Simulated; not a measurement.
# WSe: a scan of the volume

The task, for WSe: follow energy and moments against volume.

Method: DFT PBE+U, scalar-relativistic, plane waves, PAW.

8 further runs of the same task are left out: 8 that didn't finish. Runs told in other sessions of the task aren't counted.

### 1 The structure to begin with

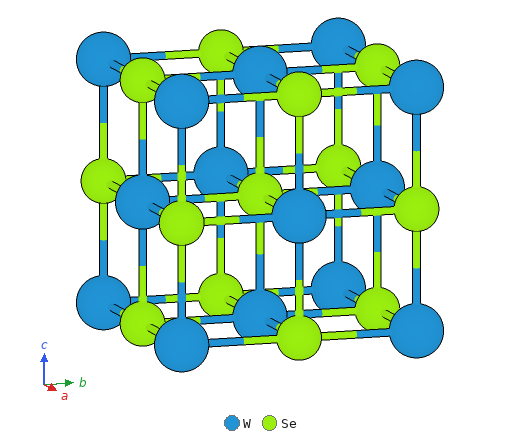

The starting structure, seen slightly off an axis (tungsten blue, selenium green). Atoms on the faces are drawn again on the opposite ones. The cell drawn here is the conventional one.

Structure file:

```
CELL_PARAMETERS angstrom
0.00000 2.87100 2.87100
2.87100 0.00000 2.87100
2.87100 2.87100 0.00000
ATOMIC_POSITIONS crystal
W 0.00000 0.00000 0.00000
Se 0.50000 0.50000 0.50000
```

This cell was relaxed beforehand with the same method: volume 23.66 Å³/atom, gap on the mesh none (metal), site moments up to 3.2 μB.

The structure is invented: a known structure type filled with these elements, not a reported compound.

### 2 V/V0 = 0.8, start: antiparallel moments

Input file input.yaml:

```yaml
crystal:
  lattice:
    - [0.0, 2.6652029349, 2.6652029349]
    - [5.3304058699, 2.6652029349, 2.6652029349]
    - [5.3304058699, 5.3304058699, 0.0]
  atoms:
    - { symbol: W, position: [1.0, 0.0, 1.0], spin: 1.0 }
    - { symbol: Se, position: [0.5, 0.5, 0.0] }
    - { symbol: W, position: [1.0, 0.0, 0.5], spin: -1.0 }
    - { symbol: Se, position: [0.5, 0.5, 0.5] }
basis:
  ecutwfc: 420
kpoints:
  mp_grid: { grid: [12, 12, 6] }
hamiltonian:
  xc: pbe
  hubbard: { sites: [{ species: W, l: d, u_eff: 6.2 }] }
scf:
  occupations: { method: gaussian, width: 0.1 }
output:
  forces: true
  stress: true
  eigenvalues: true
  populations: true
magnetization:
  spin_polarized: true
```

On the command line:

```sh
$ dft run input.yaml --threads 1 --pin off --max-ram 2560MiB --backend cpu --events-out ev --progress --plain --runs-dir out
```

Log (excerpt; [...] marks lines left out):

```text
Warning: RAYON_NUM_THREADS=1 ignored (pool sized by the plan → 1); use --threads N
W: projections on atomic orbitals take those of the free atom [Kr 4d10 4f14] 5s2 5p6 5d4 6s2, of charge +0.00 (hamiltonian.pseudopotentials.projection_atoms); the dataset's partial waves leave at most 6.5e-5 of an orbital's norm unspanned inside its sphere
Se: projections on atomic orbitals take those of the free atom [Ar] 3d10 4s2 4p4, of charge +0.00 (hamiltonian.pseudopotentials.projection_atoms); the dataset's partial waves leave at most 2.3e-6 of an orbital's norm unspanned inside its sphere
[...]
Pseudopotentials: kind: paw
Pseudopotential: W, paw, valence charge 14, recommended cutoff 420 eV (normal), W.paw
Pseudopotential: Se, paw, valence charge 16, recommended cutoff 420 eV (normal), Se.paw
Functional definition: PBE
[...]
Crystal: 4 atoms, lattice volume = 75.727 Å³
Basis set: ecut = 420 eV, 1465 PW (Γ), exchange–correlation on 54×90×108 points (8 copies of the dense FFT grid, shifted against one another)
Bands: 38, of which v1, the nominal top of the filled ones, is band 30 counted from 1 (29 counted from 0)
Symmetry: 16 space group operations
Space group: P4/mmm (ITA 123), of the structure as read, at distance tolerance 4.2e-5 Å
Magnetic group: BNS 123.350 (UNI 1010), of the structure as read, at distance tolerance 4.2e-5 Å
k-points: 100 of 864
[...]
Starting moments: Σ|m| = 2 μB on 2 of 4 sites
[...]
SCF iter   2: F=-31695.113619 eV  HF=-31695.113619 eV  |F-HF|=7.69e-9  |Δ(HF+E_count)|=   1.03e-8  Δρ=1.22e-6 (↑1.22e-6 ↓1.22e-6)  dr2=5.88e-9  dr2_m=2.85e-10  M=-0.000 μB ∫|m|=7.922 μB  ethr=1.85e-11  ⟨swp⟩=1.0  Hψ=44088  notcnv=0
[...]
SCF converged after 16 iterations
Magnetization: 0.0000 μB (30.0000 up, 30.0000 down)
Absolute magnetization: 7.9223 μB (∫|ρ↑−ρ↓|, with the PAW one-centre terms)
Spin contamination: 3.9656 ħ² per cell (⟨S²⟩ above its minimum at these occupations)
Per-site moments (μB) at R_I (Å): [(2.737086080935784, 1.0993962106565622), (0.028882287001827253, 1.0993962106565622), (-2.737086080935784, 1.0993962106565622), (-0.028882287001827257, 1.0993962106565622)]
Free energy (F): -31695.113619 eV
[...]
E sigma→0 (E₀):  -31695.111125 eV
Entropy (-TS):   -0.004987 eV (-1.247 meV/atom)
Fermi energy:    16.385905 eV
[...]
--- Forces (eV/Å), atoms counted from 1 ---
  atom   1  W      0.00000000     0.00000000    -0.00000000
  atom   2  Se    -0.00000000    -0.00000000    -0.00000000
  atom   3  W      0.00000000     0.00000000     0.00000000
  atom   4  Se     0.00000000    -0.00000000     0.00000000
[...]
--- Stress (GPa, compression-positive) ---
       24.180568      -0.000000       0.000000
       -0.000000      23.233822       0.000000
        0.000000       0.000000      23.233822
  P = ⅓ Tr σ = 23.5494 GPa (235.494 kbar)
--- Band table (eV; the first three rows and the last of 200) ---
[...]
Occupation matrices written to <dir>
--- Löwdin populations: 4 sites ---
  site symbol       q [e]    m [muB]
     0      W     13.5094     3.9409
     1     Se     16.3785     0.0784
     2      W     13.5094    -3.9409
     3     Se     16.3785    -0.0784
  spilling = 0.003736 (of n_electrons = 60.000000)
```

It took 2.4 min on 1 thread of Intel Xeon at 2.50GHz (Skylake/Cascade Lake), shared host; peak memory 1 GiB.

Read-out: -7923.7778 eV/atom at zero smearing, pressure 23.55 GPa and no gap on the mesh. Site moments in spheres: W +2.74, W -2.74 μB; cell moment 0.00 μB. The log warns that the count of filled bands differs between k-points.

### 3 V/V0 = 1, start: antiparallel moments

Changes to input.yaml since step 2:

```diff
@@ -2,5 +2,5 @@
   lattice:
-    - [0.0, 2.6652029349, 2.6652029349]
-    - [5.3304058699, 2.6652029349, 2.6652029349]
-    - [5.3304058699, 5.3304058699, 0.0]
+    - [0.0, 2.8710028295, 2.8710028295]
+    - [5.742005659, 2.8710028295, 2.8710028295]
+    - [5.742005659, 5.742005659, 0.0]
   atoms:
@@ -24,2 +24,6 @@
   populations: true
+  write_density: true
+  write_potential: true
+  elf: true
+  volumetric_format: npy
 magnetization:
```

On the command line:

```sh
$ dft run input.yaml --threads 1 --pin off --max-ram 2560MiB --backend cpu --events-out ev --progress --plain --runs-dir out
```

Log:

```text
Warning: RAYON_NUM_THREADS=1 ignored (pool sized by the plan → 1); use --threads N
basis.fft_grid_basis auto: the FFT boxes are laid along the combinations [[1, 0, 0], [-1, 1, 0], [0, -1, 1]] of the cell's own vectors, 4.060, 5.742 and 4.060 Å long. The dense box has 30×40×30 points. Along the cell's own vectors, as sized, it would have 30×48×60, 2.40 times as many. basis.fft_grid_basis: typed keeps the cell's own vectors: state it where this run's energies or levels are differenced outside the engine with another run's, or held beside a run that keeps those vectors. Those combinations have planes normal to reciprocal vector 3, as the cell's own vectors have. Each planar average written beside output.write_density, output.write_potential has a row for each plane of the box: 30. The volumetric files lie along those combinations, not along the cell's own vectors: a cube or XSF file states them, and fields.json those of NumPy files.
W: projections on atomic orbitals take those of the free atom [Kr 4d10 4f14] 5s2 5p6 5d4 6s2, of charge +0.00 (hamiltonian.pseudopotentials.projection_atoms); the dataset's partial waves leave at most 6.5e-5 of an orbital's norm unspanned inside its sphere
Se: projections on atomic orbitals take those of the free atom [Ar] 3d10 4s2 4p4, of charge +0.00 (hamiltonian.pseudopotentials.projection_atoms); the dataset's partial waves leave at most 2.3e-6 of an orbital's norm unspanned inside its sphere
Engine: dft, x86_64-unknown-linux-gnu
[... 4 set-up lines as earlier in the session ...]
  parameter kappa = 0.804
  parameter beta = 0.06672455060314922
  exchange = pbe_x(kappa = kappa, mu = beta*pi^2/3)
  correlation = pbe_c(beta = beta)
Crystal: 4 atoms, lattice volume = 94.659 Å³
Basis set: ecut = 420 eV, 1875 PW (Γ), FFT grids on a1, −a1+a2, −a2+a3, exchange–correlation on 60×80×60 points (8 copies of the dense FFT grid, shifted against one another)
Bands: 38, of which v1, the nominal top of the filled ones, is band 30 counted from 1 (29 counted from 0)
[... 1 set-up line as earlier in the session ...]
Space group: P4/mmm (ITA 123), of the structure as read, at distance tolerance 4.6e-5 Å
Magnetic group: BNS 123.350 (UNI 1010), of the structure as read, at distance tolerance 4.6e-5 Å
k-points: 100 of 864
Non-local potential: W, projectors of the file, l = 0: 3, l = 1: 2, l = 2: 2, l = 3: 1
Non-local potential: Se, projectors of the file, l = 0: 2, l = 1: 2, l = 2: 3, l = 3: 1
PAW form: soft (Blöchl's): semilocal exchange-correlation on the pseudo side does not see the compensation charge
PAW one-centre angular grid: W, 590 points (default); XC on 64 Gauss nodes
PAW one-centre angular grid: Se, 590 points (default); XC on 64 Gauss nodes
Initial density: superposition of atomic densities (chi_scale 0.1, normalization cell)
Starting moments: Σ|m| = 2 μB on 2 of 4 sites
Starting magnetic order: antiferromagnet; a translation exchanges its spin sublattices: spin-degenerate at every k-point
Initial wavefunctions: pseudopotential atomic-orbital guess
Functional: x = pbe(κ = 0.804, μ = 0.2195149727645171), c = pbe(β = 0.06672455060314922)
iter 1 solved again at ethr=1.05e-3 eV; its pass at ethr=3.10e-3 eV (dr2=6.29e-1 eV) is discarded
SCF iter   1: F=—  HF=-31687.474411 eV  |F-HF|=—  |Δ(HF+E_count)|=         —  Δρ=3.93e-2 (↑3.93e-2 ↓3.93e-2)  dr2=6.29e-1  dr2_m=1.22e0  M=0.000 μB ∫|m|=5.726 μB  β_m=1.00  ethr=1.05e-3  ⟨swp⟩=1.0  Hψ=17760  notcnv=0
preconditioner: auto → Kerker (q_TF=auto, 2.529 Å⁻¹)  [metal: Δε(μ)=0.006 eV  Ē_g=6.914 eV  σ=0.100 eV  W_gap=0.03  n_scr=28 (ndim 8)  ℏωp=18.7 eV  f_vac=0.000  D(μ)=3.93/eV (n_scr^D=36)]
spin=Collinear: Kerker preconditioning applied to the charge; magnetization (m = ρ↑ − ρ↓) channel mixes plain (no charge-response kernel on spin).
SCF iter   2: F=—  HF=-31691.618878 eV  |F-HF|=—  |Δ(HF+E_count)|=    4.14e0  Δρ=2.01e-2 (↑2.01e-2 ↓2.01e-2)  dr2=1.77e-1  dr2_m=2.94e-1  M=0.000 μB ∫|m|=7.618 μB  β_m=1.00  ethr=1.05e-3  ⟨swp⟩=3.0  Hψ=7390  notcnv=0  defer=17
SCF iter   3: F=—  HF=-31693.844595 eV  |F-HF|=—  |Δ(HF+E_count)|=    2.23e0  Δρ=7.89e-3 (↑7.89e-3 ↓7.89e-3)  dr2=1.23e-1  dr2_m=1.95e-2  M=0.000 μB ∫|m|=8.084 μB  β_m=1.00  ethr=2.95e-4  ⟨swp⟩=2.0  Hψ=6723  notcnv=0  defer=178
SCF iter   4: F=—  HF=-31694.930982 eV  |F-HF|=—  |Δ(HF+E_count)|=    1.09e0  Δρ=2.28e-3 (↑2.28e-3 ↓2.28e-3)  dr2=7.59e-3  dr2_m=2.59e-3  M=0.000 μB ∫|m|=8.270 μB  β_m=1.00  ethr=2.04e-4  ⟨swp⟩=2.1  Hψ=6588  notcnv=0  defer=184
SCF iter   5: F=—  HF=-31695.507903 eV  |F-HF|=—  |Δ(HF+E_count)|=   5.77e-1  Δρ=1.97e-3 (↑1.97e-3 ↓1.97e-3)  dr2=9.04e-3  dr2_m=1.52e-3  M=0.000 μB ∫|m|=8.379 μB  β_m=1.00  ethr=1.26e-5  ⟨swp⟩=2.0  Hψ=5489  notcnv=0  defer=186
SCF iter   6: F=—  HF=-31695.813851 eV  |F-HF|=—  |Δ(HF+E_count)|=   3.06e-1  Δρ=1.08e-3 (↑1.08e-3 ↓1.08e-3)  dr2=2.84e-3  dr2_m=1.98e-4  M=0.000 μB ∫|m|=8.431 μB  β_m=1.00  ethr=1.26e-5  ⟨swp⟩=2.0  Hψ=6499  notcnv=0  defer=207
SCF iter   7: F=—  HF=-31695.972493 eV  |F-HF|=—  |Δ(HF+E_count)|=   1.59e-1  Δρ=7.98e-4 (↑7.98e-4 ↓7.98e-4)  dr2=4.53e-4  dr2_m=3.33e-4  M=0.000 μB ∫|m|=8.484 μB  β_m=1.00  ethr=4.74e-6  ⟨swp⟩=2.0  Hψ=4816  notcnv=0  defer=213
SCF iter   8: F=—  HF=-31696.057793 eV  |F-HF|=—  |Δ(HF+E_count)|=   8.53e-2  Δρ=7.09e-4 (↑7.09e-4 ↓7.09e-4)  dr2=1.05e-3  dr2_m=2.99e-4  M=0.000 μB ∫|m|=8.527 μB  β_m=1.00  ethr=7.56e-7  ⟨swp⟩=2.5  Hψ=6910  notcnv=0  defer=224
SCF iter   9: F=—  HF=-31696.103884 eV  |F-HF|=—  |Δ(HF+E_count)|=   4.61e-2  Δρ=4.91e-4 (↑4.91e-4 ↓4.91e-4)  dr2=8.49e-4  dr2_m=1.10e-4  M=0.000 μB ∫|m|=8.554 μB  β_m=0.30  ethr=7.56e-7  ⟨swp⟩=2.1  Hψ=6956  notcnv=0  defer=221
Mixer restart at iter 9: flushing history
spin-set hold released at iteration 9 (site moments contracting): the magnetisation degrees of freedom join the quasi-Newton model from the next iteration; the mixer history was flushed
SCF iter  10: F=—  HF=-31696.129019 eV  |F-HF|=—  |Δ(HF+E_count)|=   2.51e-2  Δρ=6.47e-4 (↑6.47e-4 ↓6.47e-4)  dr2=1.29e-3  dr2_m=2.08e-4  M=0.000 μB ∫|m|=8.574 μB  β_m=0.65  ethr=7.56e-7  ⟨swp⟩=1.9  Hψ=4629  notcnv=0  defer=221
SCF iter  11: F=—  HF=-31696.159275 eV  |F-HF|=—  |Δ(HF+E_count)|=   3.03e-2  Δρ=5.27e-4 (↑5.27e-4 ↓5.27e-4)  dr2=9.48e-4  dr2_m=1.13e-4  M=0.000 μB ∫|m|=8.634 μB  β_m=0.82  ethr=7.56e-7  ⟨swp⟩=2.9  Hψ=7303  notcnv=0  defer=223
SCF iter  12: F=—  HF=-31696.159431 eV  |F-HF|=—  |Δ(HF+E_count)|=   1.56e-4  Δρ=1.26e-4 (↑1.26e-4 ↓1.26e-4)  dr2=3.30e-5  dr2_m=5.57e-6  M=0.000 μB ∫|m|=8.643 μB  β_m=0.91  ethr=7.56e-7  ⟨swp⟩=2.1  Hψ=5634  notcnv=0  defer=229
SCF iter  13: F=—  HF=-31696.159464 eV  |F-HF|=—  |Δ(HF+E_count)|=   3.33e-5  Δρ=5.52e-5 (↑5.52e-5 ↓5.52e-5)  dr2=6.09e-6  dr2_m=9.42e-7  M=0.000 μB ∫|m|=8.644 μB  β_m=0.96  ethr=5.51e-8  ⟨swp⟩=2.0  Hψ=6566  notcnv=0  defer=243
SCF iter  14: F=—  HF=-31696.159480 eV  |F-HF|=—  |Δ(HF+E_count)|=   1.54e-5  Δρ=3.13e-5 (↑3.13e-5 ↓3.13e-5)  dr2=1.91e-6  dr2_m=3.16e-7  M=0.000 μB ∫|m|=8.645 μB  β_m=0.94  ethr=1.01e-8  ⟨swp⟩=2.0  Hψ=6471  notcnv=0  defer=243
SCF iter  15: F=—  HF=-31696.159484 eV  |F-HF|=—  |Δ(HF+E_count)|=   4.31e-6  Δρ=2.01e-5 (↑2.01e-5 ↓2.01e-5)  dr2=7.79e-7  dr2_m=1.31e-7  M=0.000 μB ∫|m|=8.646 μB  β_m=0.97  ethr=3.18e-9  ⟨swp⟩=2.2  Hψ=6490  notcnv=0  defer=243
SCF iter  16: F=—  HF=-31696.159486 eV  |F-HF|=—  |Δ(HF+E_count)|=   2.56e-6  Δρ=6.12e-6 (↑6.12e-6 ↓6.12e-6)  dr2=1.19e-7  dr2_m=7.17e-9  M=0.000 μB ∫|m|=8.646 μB  β_m=0.99  ethr=1.30e-9  ⟨swp⟩=2.3  Hψ=6637  notcnv=0  defer=243
SCF iter  17: F=-31696.159487 eV  HF=-31696.159487 eV  |F-HF|=1.31e-8  |Δ(HF+E_count)|=   2.32e-7  Δρ=1.75e-6 (↑1.75e-6 ↓1.75e-6)  dr2=1.21e-8  dr2_m=4.78e-10  M=0.000 μB ∫|m|=8.646 μB  ethr=1.67e-10  ⟨swp⟩=14.3  Hψ=24823  notcnv=0
SCF 1 converged in 17 iterations: F = -31696.159487 eV  dr2 = 1.21e-8
SCF converged after 17 iterations
Magnetization: 0.0000 μB (30.0000 up, 30.0000 down)
Absolute magnetization: 8.6456 μB (∫|ρ↑−ρ↓|, with the PAW one-centre terms)
Spin contamination: 4.2211 ħ² per cell (⟨S²⟩ above its minimum at these occupations)
Per-site moments (μB) at R_I (Å): [(3.131697069082489, 1.18428866716875), (0.08516669077282066, 1.18428866716875), (-3.131697069082489, 1.18428866716875), (-0.08516669077282073, 1.18428866716875)]
Free energy (F): -31696.159487 eV
Harris-Foulkes:  -31696.159487 eV  (|F-HF|=1.31e-8)
Internal energy: -31696.151072 eV  (E = F + TS)
E sigma→0 (E₀):  -31696.155279 eV
Entropy (-TS):   -0.008415 eV (-2.104 meV/atom)
Fermi energy:    11.770252 eV
--- Per-component energies (eV) ---
  E_band       = -1121.719075
  E_kinetic    = 1137.651563
  E_local      = -6522.609330  (includes V_loc(G=0)·N_el)
  E_nonlocal   = -1178.827306
  E_hartree    = 2974.869995
  E_xc         = -737.810890
  E_vxc        = -668.252731  (∫ρ·V_xc dr)
  E_hubbard    = 4.603400  (on-site DFT+U / exact-exchange correction)
  E_vhub       = -20.069625  (the Hubbard potential's part of the band-sum identity)
  E_paw        = -20952.729530  (= ΣΔE_a)
  E_vpaw       = 180.645190  (= ΣTr[D̂ρ^β])
  E_aug_tail   = -0.001353  (compensation charges beyond the density's cutoff)
  E_ewald      = -6421.297622
  E_smearing   = -0.008415  (= −TS)
  E_closure    = -0.000000  (closes the sum)
  Σ components = -31696.159487   (vs F -31696.159487, Δ=0.00e0)
--- Forces (eV/Å), atoms counted from 1 ---
  atom   1  W      0.00000000    -0.00000000     0.00000000
  atom   2  Se     0.00000000    -0.00000000    -0.00000000
  atom   3  W      0.00000000    -0.00000000    -0.00000000
  atom   4  Se     0.00000000    -0.00000000    -0.00000000
  max |Σ_I F_I| component: 3.82e-29 eV/Å
--- Stress (GPa, compression-positive) ---
       -0.397754       0.000000      -0.000000
        0.000000      -1.581472       0.000000
       -0.000000      -0.000000      -1.581472
  P = ⅓ Tr σ = -1.1869 GPa (-11.869 kbar)
--- Band table (eV; the first three rows and the last of 200) ---
  k-point 0 ↑: bands = ["-62.3059", "-60.7970", "-36.2039", "-36.2037", "-36.1865", "-36.1766", "-36.1766", "-36.1740", "-36.1740", "-36.1679", "-36.1581", "-36.1525", "-26.8620", "-26.8620", "-26.8123", "-24.8213", "-24.8213", "-24.7204", "-2.2883", "-1.4572", "6.6092", "7.0155", "7.9667", "7.9667", "8.8645", "8.8645", "9.9035", "9.9748", "10.0466", "10.0466", "10.0757", "11.3077", "13.1517", "14.6877", "15.3559", "16.1447", "16.6824", "16.6824"]
  k-point 1 ↑: bands = ["-62.3058", "-60.7971", "-36.2042", "-36.2038", "-36.1865", "-36.1766", "-36.1766", "-36.1740", "-36.1740", "-36.1680", "-36.1581", "-36.1524", "-26.8654", "-26.8614", "-26.8118", "-24.8244", "-24.8208", "-24.7205", "-2.1499", "-1.4013", "6.4477", "6.7790", "7.9953", "8.1362", "8.2222", "8.3012", "8.7381", "9.3043", "10.1768", "10.2008", "11.5706", "12.8651", "13.9687", "15.2402", "15.8581", "16.3267", "16.5901", "16.6575"]
  k-point 2 ↑: bands = ["-62.3063", "-60.7966", "-36.2046", "-36.2039", "-36.1865", "-36.1765", "-36.1765", "-36.1741", "-36.1740", "-36.1680", "-36.1581", "-36.1520", "-26.8715", "-26.8602", "-26.8108", "-24.8312", "-24.8196", "-24.7207", "-1.8203", "-1.3135", "5.6961", "6.4409", "7.3985", "7.4714", "8.0536", "8.3468", "8.5734", "9.0294", "10.2630", "10.3868", "13.4924", "14.6846", "15.1158", "15.9830", "16.4498", "16.5994", "17.1558", "17.3499"]
  k-point 99 ↓: bands = ["-62.3048", "-60.7970", "-36.2045", "-36.2038", "-36.1864", "-36.1767", "-36.1767", "-36.1739", "-36.1739", "-36.1678", "-36.1580", "-36.1516", "-26.8731", "-26.8731", "-26.8105", "-24.8323", "-24.8323", "-24.7188", "-1.4600", "-1.3518", "6.9886", "6.9886", "7.2646", "7.2646", "8.8342", "8.8501", "8.8660", "8.8660", "8.9496", "9.9834", "11.2766", "11.2905", "13.3442", "16.0043", "16.0043", "16.1517", "16.5904", "17.7912"]
Occupation matrices written to <dir>
--- Löwdin populations: 4 sites ---
  site symbol       q [e]    m [muB]
     0      W     13.3986     4.2373
     1     Se     16.5061     0.1430
     2      W     13.3986    -4.2373
     3     Se     16.5061    -0.1430
  spilling = 0.003178 (of n_electrons = 60.000000)
Error: SIGTERM received: cancelled ahead of the end of the searches for a lower state and the checks behind the self-consistent cycle: the result that stood is reported, with what was made of it, and may lie above the state on which the run would have ended. A resume of <dir> goes on from the state saved last, or from a result that was left at `state.next`, and makes the searches and checks that nothing else bars: give the resume the same folder of runs
Name the folder of runs with --runs-dir
```

Run time: 2.1 min. Hardware: 1 thread of Intel Xeon at 2.50GHz (Skylake/Cascade Lake), shared host.

The SCF converged, but the job hit its time limit in the analysis after it, so its record is incomplete and it isn't used below.

These runs hit the time limit and are left out: V/V0 = 0.86; V/V0 = 0.92; V/V0 = 0.96; V/V0 = 1.04; V/V0 = 1.1; V/V0 = 1.18.

### 4 Results

| quantity | value |
| --- | --- |
| volume: V/V0 = 0.8 | pressure 23.5 GPa, no gap on the mesh, moments W +2.74, W -2.74 μB |
| volume: V/V0 = 1 | stopped at the time limit |

**Reading.** The runs that ended are listed; they are too few to show a trend. Other magnetic orders or occupations could lie lower; they were not searched in full. The runs treat W without spin-orbit coupling.
